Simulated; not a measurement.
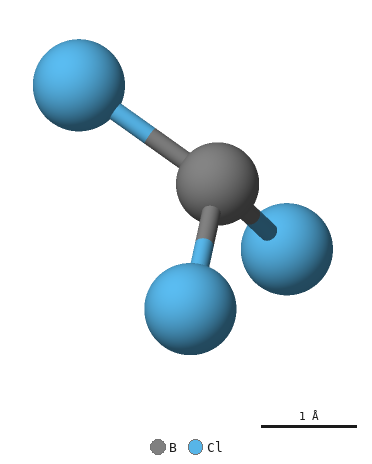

BCl$_{3}$, before the relaxation. Style: ball-and-stick. Shown from a free direction.

All numbers below come from an electronic-structure code, RKS PBE0-D4/def2-TZVP.

The input:
```yaml
crystal:
  periodic: [false, false, false]
  atoms:
    - {symbol: B, position_ang: [-0.633855, 0.346245, -0.718702]}
    - {symbol: Cl, position_ang: [1.131844, 0.292482, -1.350363]}
    - {symbol: Cl, position_ang: [-1.760670, -0.497354, -1.848125]}
    - {symbol: Cl, position_ang: [-1.100915, 1.995777, -0.193668]}
basis:
  gaussian: {orbitals: def2-TZVP}
hamiltonian: {xc: pbe0, dispersion: d4}
relax: {f_tol: 0.005, max_steps: 200}
```

Run as
```bash
dft run in.yaml --threads 8 --pin off --events-out ev --progress --plain --max-ram 19148MiB
```

> Predict the outcome.

The atom that moves furthest after the best rigid fit is B1 (0.36 Å). By element the largest moves are B 0.36 Å, Cl 0.12 Å. Some distances before and after: B1–Cl2 1.876 → 1.737 Å, B1–Cl3 1.805 → 1.737 Å, B1–Cl4 1.793 → 1.737 Å. Bond angles that change, for instance: Cl2–B1–Cl3 111.3° → 120.0°, Cl2–B1–Cl4 111.7° → 120.0°, Cl3–B1–Cl4 116.8° → 120.0°. Over 4 geometry steps the energy falls by 101.3 kJ/mol. Largest force component: 3.8 eV/Å at the start, 0.003 eV/Å at the end. The run took 4.5 s on 8 threads of Arm Neoverse V2, with other jobs on the host.

Final geometry:

```xyz
4

B    -0.5909    0.5343   -1.0277
Cl    1.1056    0.2313   -1.2463
Cl   -1.7625   -0.5384   -1.7308
Cl   -1.1159    1.9100   -0.1060
```

The end point in the same view:

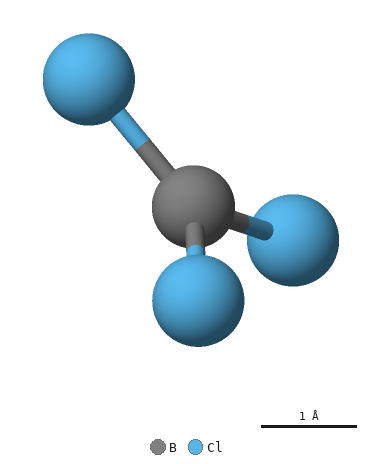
